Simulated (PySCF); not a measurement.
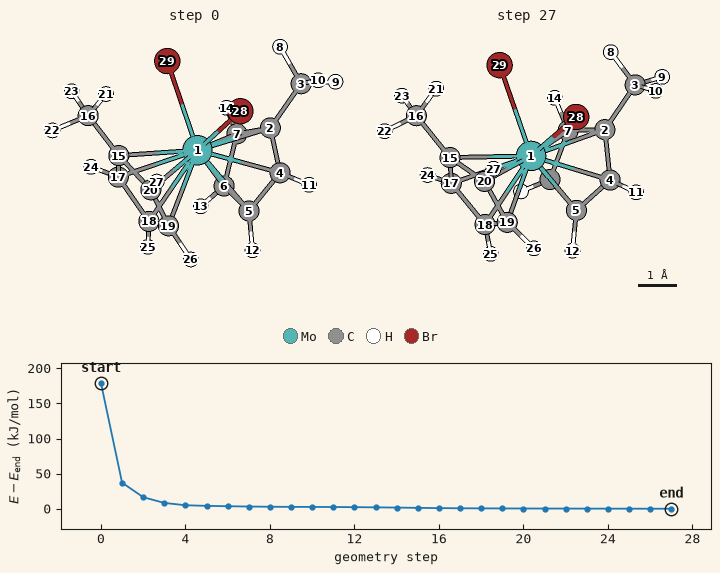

First and last geometry of a relaxation of C12H14Br2Mo, with the history of the run. A ball-and-stick model, seen at a tilt.

The start comes from GFN2-xTB. Its atoms were then displaced at random by about 0.03 Å.

Level of theory: PBE0-D3(BJ)/def2-SVP geometry optimisation, gas phase (PySCF). 

Question: What do the curves and the structures tell?

Answer: It converged. Over 27 geometry steps the energy falls by 178.9 kJ/mol. The atom that moves furthest after the best rigid fit is H13 (0.51 Å). Largest moves by element: H 0.51 Å, C 0.27 Å, Br 0.20 Å, Mo 0.16 Å. Among the contacts that change: Mo1–C19 2.423 → 2.266 Å, Mo1–C5 2.386 → 2.276 Å, Mo1–C18 2.311 → 2.207 Å, Mo1–C20 2.490 → 2.387 Å. Among the angles between lasting bonds that change: Mo1–C4–H11 133.9° → 120.9°, Mo1–C5–H12 132.0° → 121.6°, H22–C16–H23 98.8° → 109.1°.

```
step  E − E(0), kJ/mol
   0              0.00
   1           -141.81
   2           -162.48
   3           -170.66
   4           -173.95
   5           -174.82
   6           -175.35
   7           -175.79
   8           -176.10
   9           -176.25
  10           -176.36
  11           -176.48
  12           -176.67
  13           -176.94
  14           -177.28
  15           -177.67
  16           -178.02
  17           -178.26
  18           -178.40
  19           -178.50
  20           -178.58
  21           -178.65
  22           -178.70
  23           -178.76
  24           -178.81
  25           -178.85
  26           -178.89
  27           -178.91
```

Cost: a run of the PBE0-D3(BJ)/def2-SVP geometry optimisation behind this (29 atoms in its input) took 24 min of wall time on 2 threads of AMD EPYC 9R45, with a peak memory of 3.8 GiB. The host was shared with other jobs, which can slow a run.
